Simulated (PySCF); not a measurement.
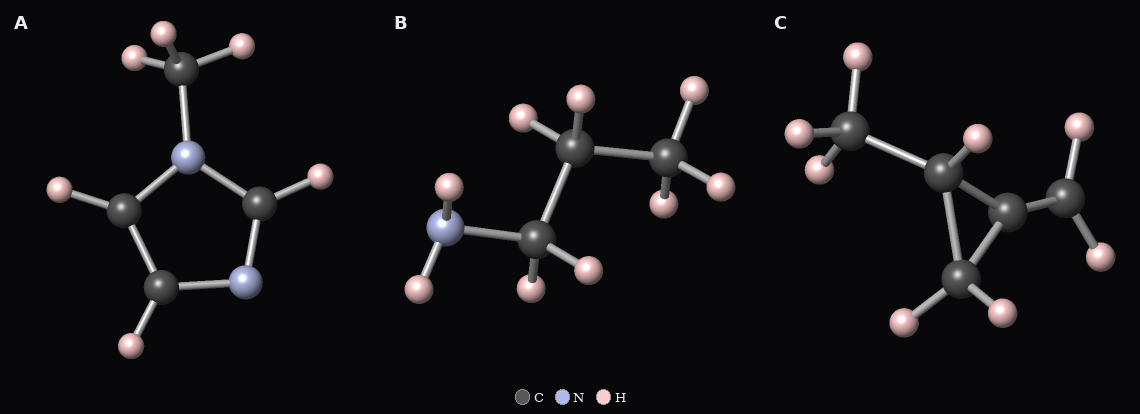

The picture comes from a calculation with PySCF.

Which panel belongs to which SMILES?
(1) Cn1ccnc1
(2) C=C1C[C@@H]1C
(3) CCCN

A is (1), B is (3), C is (2).

Timing: 3 timed runs behind this (inputs of 12 to 13 atoms) needed 19 to 24 s of wall time each, on one thread of Arm Neoverse V1 or Arm Neoverse V2. The hosts were shared with other jobs.
